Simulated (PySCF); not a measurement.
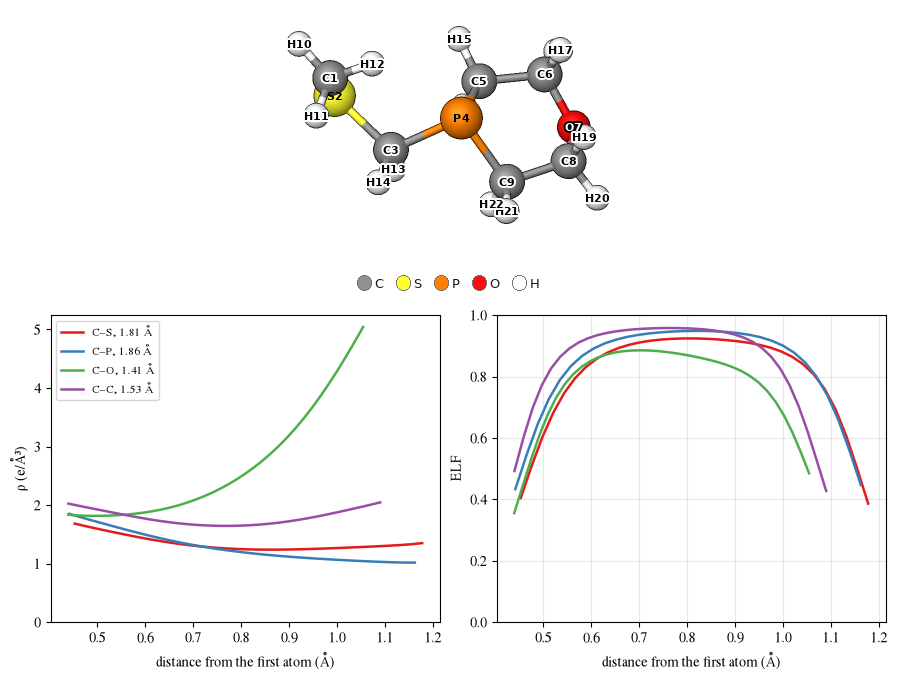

*C6H13OPS (SMILES CSCP1CCOCC1). Total electron density and ELF along straight lines between neighbouring atoms. The curves leave out the atomic cores. The structure is drawn too.*

Geometry: GFN2-xTB.

Computed with PySCF 2.14.0, PBE0/pcSseg-1, SCF density, gas phase, non-relativistic.

The calculation's input:

```
{"job": {"kind": "nmr", "xc": "PBE0", "basis": "pcSseg-1"}, "charge": 0, "multiplicity": 1}
C      3.533551     0.732997     0.520071
S      2.824876    -0.934113     0.528984
C      1.505907    -0.687467    -0.699958
P      0.186991     0.477184    -0.077600
C     -0.650783    -0.659455     1.132683
C     -2.095713    -0.193819     1.322274
O     -2.873404    -0.305366     0.154309
C     -2.449854     0.542374    -0.883978
C     -1.065044     0.181024    -1.424277
H      4.321994     0.745923     1.264969
H      3.944330     0.945382    -0.463329
H      2.758390     1.451087     0.776413
H      1.095540    -1.677725    -0.906591
H      1.957212    -0.282800    -1.608944
H     -0.125483    -0.623090     2.089260
H     -0.635933    -1.687814     0.760108
H     -2.103486     0.849413     1.678594
H     -2.601342    -0.819517     2.062799
H     -2.448117     1.589431    -0.538803
H     -3.203345     0.434348    -1.669081
H     -0.833446     0.809683    -2.286380
H     -1.053250    -0.868295    -1.732371
```

Launched as:

```sh
OMP_NUM_THREADS=1 python probes_run.py task.json out
```

What can be read from the curves?

C–S (1.81 Å): the density is about 1.2 e/Å³ at the midpoint; the ELF peaks at about 0.90 between the atoms (localised, covalent bonding).
C–P (1.86 Å): ρ is about 1.1 e/Å³ halfway; the ELF peaks at about 0.95 between the atoms; a shared electron pair.
C–O (1.41 Å): the density is about 2.1 e/Å³ at the midpoint, with its minimum of 1.8 e/Å³ about 0.5 Å from C; the ELF peaks at about 0.90 between the atoms (a polar covalent bond).
C–C (1.53 Å): the density is about 1.6 e/Å³ at the midpoint; the ELF peaks at about 0.95 between the atoms; localised, covalent bonding.

Run time: the PBE0/pcSseg-1 NMR shielding run behind this (22 atoms in its input) took 1.7 min of wall time on one thread of Arm Neoverse N1, with a peak memory of 1.1 GiB. The host was shared with other jobs.
